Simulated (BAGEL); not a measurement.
# doublet C2H2FNO+ at 4 levels

We compute a comparison of 4 runs (UHF/STO-3G, ROHF/6-31G*, ROHF/cc-pVDZ, UHF/cc-pVDZ) of doublet C2H2FNO+. 

Program for the calculation: BAGEL 1.2.2.

1 further run of the same task is left out (set aside as unsound or not needed).

**1. The molecule**

C2H2FNO+: 7 atoms, total charge +1, spin state doublet. As SMILES of the parent species, `N#COCF`. The coordinates come from a PBE0-D4/def2-TZVP relaxation. This is one conformer, not always the lowest. That shape belongs to the parent species and isn't relaxed for this state.

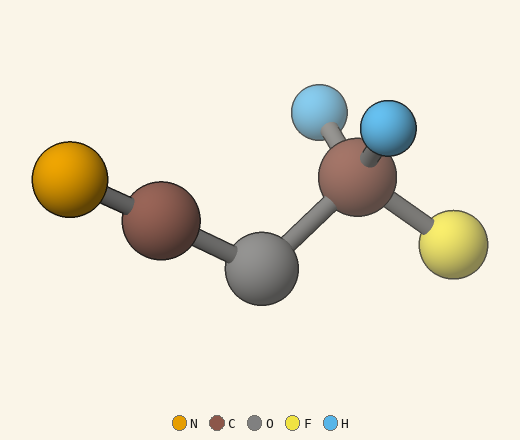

The structure, seen from a chosen angle (nitrogen amber, carbon brown, oxygen grey, fluorine yellow, hydrogen blue).

**2. A single-point energy at UHF/STO-3G (density fitting with qzvpp-jkfit) (run 1)**

File hf.json:

```json
{ "bagel": [

{
  "title": "molecule",
  "basis": "sto-3g",
  "df_basis": "qzvpp-jkfit",
  "angstrom": true,
  "geometry": [
    { "atom": "N", "xyz": [       1.845800,      -0.989600,       1.394100 ] },
    { "atom": "C", "xyz": [       1.086400,      -0.857300,       0.535600 ] },
    { "atom": "O", "xyz": [       0.249300,      -0.730400,      -0.430000 ] },
    { "atom": "C", "xyz": [      -0.589600,       0.431400,      -0.337100 ] },
    { "atom": "F", "xyz": [      -1.373100,       0.390700,      -1.418800 ] },
    { "atom": "H", "xyz": [      -1.195200,       0.361300,       0.569800 ] },
    { "atom": "H", "xyz": [       0.037700,       1.326000,      -0.359300 ] }
  ]
},

{
  "title": "uhf",
  "charge": 1,
  "nopen": 1
},

{
  "title": "print",
  "file": "orbitals.molden",
  "orbitals": true
}

]}
```

The run is started by

```console
$ BAGEL_NUM_THREADS=1 BAGEL hf.json > hf.out
```

Standard output:

```text
* using 1 threads per process

  ===============================================================
  ===============================================================

  *** Geometry ***

  { "atom" : "N", "xyz" : [      3.488056,     -1.870073,      2.634467 ] },
  { "atom" : "C", "xyz" : [      2.052998,     -1.620062,      1.012137 ] },
  { "atom" : "O", "xyz" : [      0.471109,     -1.380256,     -0.812582 ] },
  { "atom" : "C", "xyz" : [     -1.114183,      0.815228,     -0.637027 ] },
  { "atom" : "F", "xyz" : [     -2.594783,      0.738316,     -2.681143 ] },
  { "atom" : "H", "xyz" : [     -2.258601,      0.682758,      1.076766 ] },
  { "atom" : "H", "xyz" : [      0.071243,      2.505777,     -0.678979 ] },

  Number of auxiliary basis functions:      417

  Since a DF basis is specified, we compute 2- and 3-index integrals:
    o Being stored without compression. Storage requirement is 0.002 GB

  Number of basis functions:       27
  Number of electrons      :       38

    * METHOD: MOLECULE                             0.12

  *** Open-shell HF ***

  === Nuclear Repulsion ===
   158.0479698843

      * DIIS with orbital gradients will be used.

  === UHF iteration (sto-3g) ===
      0       -300.92265010          0.07260617           0.02
      1       -301.07396880          0.05273109           0.02
      2       -301.12630909          0.04529006           0.02
      3       -301.21832547          0.00393938           0.02
      4       -301.22339016          0.00223603           0.02
      5       -301.22607449          0.00121221           0.02
      6       -301.22755926          0.00078191           0.02
      7       -301.22847910          0.00039825           0.02
      8       -301.22901707          0.00017250           0.02
      9       -301.22931559          0.00006240           0.02
     10       -301.22947476          0.00004447           0.02
     11       -301.22954682          0.00003847           0.02
     12       -301.22963457          0.00003646           0.02
     13       -301.22978601          0.00003121           0.02
     14       -301.22984216          0.00001767           0.02
     15       -301.22982225          0.00000792           0.02
     16       -301.22985069          0.00000588           0.02
     17       -301.22984946          0.00000428           0.02
     18       -301.22985074          0.00000352           0.02
     19       -301.22985092          0.00000305           0.02
     20       -301.22985256          0.00000140           0.02
     21       -301.22985247          0.00000044           0.02
     22       -301.22985253          0.00000037           0.02
     23       -301.22985256          0.00000026           0.02
     24       -301.22985256          0.00000009           0.02
     25       -301.22985256          0.00000004           0.02
     26       -301.22985256          0.00000002           0.02
     27       -301.22985256          0.00000001           0.02
     28       -301.22985256          0.00000001           0.02
    * SCF iteration converged.

    * S^2 (UHF) is 0.9914

    * Permanent dipole moment:
           (   -0.087391,    -0.280712,    -0.412657) a.u.

    * METHOD: UHF                                  0.77

    * METHOD: PRINT                                0.00

  ===============================================================
```

It took 1 s on 1 thread of Arm Neoverse V1, shared host; peak memory 0.081 GiB.

**3. A single-point energy at ROHF/6-31G(d) (density fitting with qzvpp-jkfit, spherical functions) (run 2)**

hf.json: that of step 2 with these lines changed.

```diff
@@ -4,3 +4,3 @@
   "title": "molecule",
-  "basis": "sto-3g",
+  "basis": "6-31gs.json",
   "df_basis": "qzvpp-jkfit",
@@ -18,13 +18,5 @@
 
-{
-  "title": "uhf",
-  "charge": 1,
-  "nopen": 1
-},
+{ "title": "rohf", "charge": 1, "nopen": 1 },
 
-{
-  "title": "print",
-  "file": "orbitals.molden",
-  "orbitals": true
-}
+{ "title": "print", "file": "orbitals.molden", "orbitals": true }
```

The basis set 6-31G* is read from a file made from the Basis Set Exchange's data (not shown).

The run is started by

```console
$ BAGEL_NUM_THREADS=1 BAGEL hf.json > hf.out
```

Standard output:

```text
* using 1 threads per process

  ===============================================================
  ===============================================================

  *** Geometry ***

  { "atom" : "N", "xyz" : [      3.488056,     -1.870073,      2.634467 ] },
  { "atom" : "C", "xyz" : [      2.052998,     -1.620062,      1.012137 ] },
  { "atom" : "O", "xyz" : [      0.471109,     -1.380256,     -0.812582 ] },
  { "atom" : "C", "xyz" : [     -1.114183,      0.815228,     -0.637027 ] },
  { "atom" : "F", "xyz" : [     -2.594783,      0.738316,     -2.681143 ] },
  { "atom" : "H", "xyz" : [     -2.258601,      0.682758,      1.076766 ] },
  { "atom" : "H", "xyz" : [      0.071243,      2.505777,     -0.678979 ] },

  Number of auxiliary basis functions:      417

  Since a DF basis is specified, we compute 2- and 3-index integrals:
    o Being stored without compression. Storage requirement is 0.018 GB

  Number of basis functions:       74
  Number of electrons      :       38

    * METHOD: MOLECULE                             0.17

  *** Open-shell HF ***

  === Nuclear Repulsion ===
   158.0479698843

      * DIIS with orbital gradients will be used.

  === ROHF iteration (6-31gs.json) ===
      0       -304.76490923          0.05856822           0.08
      1       -304.90209964          0.05395358           0.08
      2       -304.94643466          0.04772571           0.08
      3       -305.16582469          0.00787568           0.08
      4       -305.17627072          0.00388717           0.08
      5       -305.18449253          0.00252309           0.07
      6       -305.18861578          0.00187750           0.08
      7       -305.19152596          0.00178686           0.08
      8       -305.19424663          0.00115136           0.08
      9       -305.19575722          0.00058825           0.08
     10       -305.19617798          0.00038844           0.08
     11       -305.19644929          0.00042886           0.07
     12       -305.19628711          0.00012860           0.08
     13       -305.19641743          0.00003686           0.08
     14       -305.19641094          0.00001526           0.08
     15       -305.19641673          0.00000794           0.08
     16       -305.19641607          0.00000177           0.08
     17       -305.19641666          0.00000064           0.08
     18       -305.19641681          0.00000042           0.08
     19       -305.19641678          0.00000021           0.08
     20       -305.19641681          0.00000012           0.08
     21       -305.19641681          0.00000008           0.08
     22       -305.19641682          0.00000005           0.08
     23       -305.19641682          0.00000004           0.07
     24       -305.19641682          0.00000003           0.08
     25       -305.19641682          0.00000002           0.08
     26       -305.19641682          0.00000002           0.08
     27       -305.19641682          0.00000002           0.08
     28       -305.19641682          0.00000001           0.08
     29       -305.19641682          0.00000001           0.08
     30       -305.19641682          0.00000001           0.07
     31       -305.19641682          0.00000001           0.08
    * SCF iteration converged.

    * S^2 (ROHF) is 0.7500

    * Permanent dipole moment:
           (   -0.862929,    -0.073021,    -1.217254) a.u.

    * METHOD: ROHF                                 2.59

    * METHOD: PRINT                                0.01

  ===============================================================
```

It took 2.9 s on 1 thread of Arm Neoverse V1, shared host; peak memory 0.091 GiB.

**4. The energy at ROHF/cc-pVDZ (density fitting with qzvpp-jkfit) (run 3)**

File input.json:

```json
{ "bagel": [

{
  "title": "molecule",
  "basis": "cc-pvdz.json",
  "df_basis": "qzvpp-jkfit",
  "angstrom": "true",
  "geometry": [
    { "atom": "N", "xyz": [       1.845800,      -0.989600,       1.394100 ] },
    { "atom": "C", "xyz": [       1.086400,      -0.857300,       0.535600 ] },
    { "atom": "O", "xyz": [       0.249300,      -0.730400,      -0.430000 ] },
    { "atom": "C", "xyz": [      -0.589600,       0.431400,      -0.337100 ] },
    { "atom": "F", "xyz": [      -1.373100,       0.390700,      -1.418800 ] },
    { "atom": "H", "xyz": [      -1.195200,       0.361300,       0.569800 ] },
    { "atom": "H", "xyz": [       0.037700,       1.326000,      -0.359300 ] }
  ]
},

{ "title": "rohf", "charge": 1, "nopen": 1 },

{ "title": "print", "file": "orbitals.molden", "orbitals": "true" }

]}
```

The basis set cc-pVDZ is read from a file made from the Basis Set Exchange's data (not shown).

The run is started by

```console
$ BAGEL_NUM_THREADS=1 BAGEL input.json > input.out
```

Standard output:

```text
* using 1 threads per process

  ===============================================================
  ===============================================================

  *** Geometry ***

  { "atom" : "N", "xyz" : [      3.488056,     -1.870073,      2.634467 ] },
  { "atom" : "C", "xyz" : [      2.052998,     -1.620062,      1.012137 ] },
  { "atom" : "O", "xyz" : [      0.471109,     -1.380256,     -0.812582 ] },
  { "atom" : "C", "xyz" : [     -1.114183,      0.815228,     -0.637027 ] },
  { "atom" : "F", "xyz" : [     -2.594783,      0.738316,     -2.681143 ] },
  { "atom" : "H", "xyz" : [     -2.258601,      0.682758,      1.076766 ] },
  { "atom" : "H", "xyz" : [      0.071243,      2.505777,     -0.678979 ] },

  Number of auxiliary basis functions:      417

  Since a DF basis is specified, we compute 2- and 3-index integrals:
    o Being stored without compression. Storage requirement is 0.021 GB

  Number of basis functions:       80
  Number of electrons      :       38

    * METHOD: MOLECULE                             0.17

  *** Open-shell HF ***

  === Nuclear Repulsion ===
   158.0479698843

      * DIIS with orbital gradients will be used.

  === ROHF iteration (cc-pvdz.json) ===
      0       -304.83919475          0.04380996           0.08
      1       -304.96805764          0.04040965           0.08
      2       -305.00945371          0.03476080           0.08
      3       -305.19312579          0.00623602           0.08
      4       -305.20314253          0.00332081           0.08
      5       -305.21082535          0.00209901           0.08
      6       -305.21470196          0.00167457           0.08
      7       -305.21777945          0.00151360           0.08
      8       -305.22075226          0.00083842           0.09
      9       -305.22175447          0.00061689           0.09
     10       -305.22197832          0.00026921           0.08
     11       -305.22222615          0.00027210           0.08
     12       -305.22209770          0.00009717           0.09
     13       -305.22220603          0.00002788           0.09
     14       -305.22219656          0.00001512           0.09
     15       -305.22220133          0.00000672           0.09
     16       -305.22220121          0.00000211           0.08
     17       -305.22220114          0.00000092           0.09
     18       -305.22220106          0.00000047           0.09
     19       -305.22220110          0.00000016           0.09
     20       -305.22220110          0.00000010           0.09
     21       -305.22220110          0.00000008           0.09
     22       -305.22220111          0.00000007           0.08
     23       -305.22220110          0.00000006           0.09
     24       -305.22220111          0.00000005           0.09
     25       -305.22220111          0.00000004           0.09
     26       -305.22220111          0.00000003           0.09
     27       -305.22220111          0.00000003           0.08
     28       -305.22220111          0.00000002           0.09
     29       -305.22220111          0.00000002           0.09
     30       -305.22220111          0.00000001           0.09
     31       -305.22220111          0.00000001           0.09
    * SCF iteration converged.

    * S^2 (ROHF) is 0.7500

    * Permanent dipole moment:
           (   -0.876037,    -0.070568,    -1.232018) a.u.

    * METHOD: ROHF                                 2.87

    * METHOD: PRINT                                0.02

  ===============================================================
```

Wall time 3.3 s (1 thread of Arm Neoverse V1, shared host); peak memory 0.097 GiB.

**5. A single-point energy at UHF/cc-pVDZ (density fitting with qzvpp-jkfit) (run 4)**

File hf.json:

```json
{ "bagel": [

{
  "title": "molecule",
  "basis": "cc-pvdz.json",
  "df_basis": "qzvpp-jkfit",
  "angstrom": true,
  "geometry": [
    { "atom": "N", "xyz": [    1.845800,   -0.989600,    1.394100 ] },
    { "atom": "C", "xyz": [    1.086400,   -0.857300,    0.535600 ] },
    { "atom": "O", "xyz": [    0.249300,   -0.730400,   -0.430000 ] },
    { "atom": "C", "xyz": [   -0.589600,    0.431400,   -0.337100 ] },
    { "atom": "F", "xyz": [   -1.373100,    0.390700,   -1.418800 ] },
    { "atom": "H", "xyz": [   -1.195200,    0.361300,    0.569800 ] },
    { "atom": "H", "xyz": [    0.037700,    1.326000,   -0.359300 ] }
  ]
},
{
  "title": "uhf",
  "charge": 1,
  "nopen": 1
},
{
  "title": "print",
  "file": "orbitals.molden",
  "orbitals": true
}

]}
```

The basis set cc-pVDZ is read from a file made from the Basis Set Exchange's data (not shown).

The run is started by

```console
$ BAGEL_NUM_THREADS=1 BAGEL hf.json > hf.out
```

Standard output:

```text
* using 1 threads per process

  ===============================================================
  ===============================================================

  *** Geometry ***

  { "atom" : "N", "xyz" : [      3.488056,     -1.870073,      2.634467 ] },
  { "atom" : "C", "xyz" : [      2.052998,     -1.620062,      1.012137 ] },
  { "atom" : "O", "xyz" : [      0.471109,     -1.380256,     -0.812582 ] },
  { "atom" : "C", "xyz" : [     -1.114183,      0.815228,     -0.637027 ] },
  { "atom" : "F", "xyz" : [     -2.594783,      0.738316,     -2.681143 ] },
  { "atom" : "H", "xyz" : [     -2.258601,      0.682758,      1.076766 ] },
  { "atom" : "H", "xyz" : [      0.071243,      2.505777,     -0.678979 ] },

  Number of auxiliary basis functions:      417

  Since a DF basis is specified, we compute 2- and 3-index integrals:
    o Being stored without compression. Storage requirement is 0.021 GB

  Number of basis functions:       80
  Number of electrons      :       38

    * METHOD: MOLECULE                             0.17

  *** Open-shell HF ***

  === Nuclear Repulsion ===
   158.0479698843

      * DIIS with orbital gradients will be used.

  === UHF iteration (cc-pvdz.json) ===
      0       -304.83919475          0.04380996           0.08
      1       -304.97721148          0.04001402           0.09
      2       -305.03566655          0.03337581           0.08
      3       -305.20450399          0.00526802           0.08
      4       -305.21741451          0.00306668           0.08
      5       -305.22533105          0.00138936           0.08
      6       -305.22776554          0.00061207           0.08
      7       -305.22829435          0.00051825           0.08
      8       -305.22860650          0.00033886           0.08
      9       -305.22904728          0.00018947           0.08
     10       -305.22917550          0.00013048           0.08
     11       -305.22927094          0.00008399           0.08
     12       -305.22930479          0.00005725           0.08
     13       -305.22931902          0.00003240           0.08
     14       -305.22932045          0.00001633           0.09
     15       -305.22932055          0.00000555           0.08
     16       -305.22932087          0.00000289           0.08
     17       -305.22932098          0.00000153           0.08
     18       -305.22932115          0.00000098           0.08
     19       -305.22932120          0.00000088           0.08
     20       -305.22932123          0.00000094           0.09
     21       -305.22932122          0.00000093           0.08
     22       -305.22932125          0.00000095           0.08
     23       -305.22932125          0.00000095           0.08
     24       -305.22932123          0.00000097           0.09
     25       -305.22932124          0.00000096           0.09
     26       -305.22932130          0.00000100           0.08
     27       -305.22932130          0.00000098           0.08
     28       -305.22932135          0.00000075           0.08
     29       -305.22932145          0.00000057           0.08
     30       -305.22932153          0.00000040           0.08
     31       -305.22932157          0.00000021           0.09
     32       -305.22932157          0.00000017           0.09
     33       -305.22932157          0.00000014           0.08
     34       -305.22932157          0.00000011           0.08
     35       -305.22932157          0.00000008           0.09
     36       -305.22932157          0.00000005           0.08
     37       -305.22932157          0.00000005           0.08
     38       -305.22932157          0.00000005           0.08
     39       -305.22932157          0.00000004           0.08
     40       -305.22932157          0.00000002           0.08
     41       -305.22932157          0.00000001           0.08
    * SCF iteration converged.

    * S^2 (UHF) is 0.8192

    * Permanent dipole moment:
           (   -0.684827,    -0.149866,    -1.063150) a.u.

    * METHOD: UHF                                  3.61

    * METHOD: PRINT                                0.02

  ===============================================================
```

Wall time 4.2 s (1 thread of Arm Neoverse V1, shared host); peak memory 0.097 GiB.

**6. All runs side by side**

```tsv
run	level	energy (Eh)	⟨S²⟩	wall time
1	UHF/STO-3G (density fitting with qzvpp-jkfit)	-301.229853	0.991	1 s
2	ROHF/6-31G* (density fitting with qzvpp-jkfit, spherical functions)	-305.196417	0.750	2.9 s
3	ROHF/cc-pVDZ (density fitting with qzvpp-jkfit)	-305.222201	0.750	3.3 s
4	UHF/cc-pVDZ (density fitting with qzvpp-jkfit)	-305.229322	0.819	4.2 s
```

**7. What came out**

```
           quantity          value
run 4: total energy  -305.22932 Eh
        run 4: ⟨S²⟩          0.819
```

In words: In run 1 the basis is minimal, so the values are rough. Spin contamination of the reference: run 1 ⟨S²⟩ = 0.99. All runs together took 11 s, the longest 4.2 s.
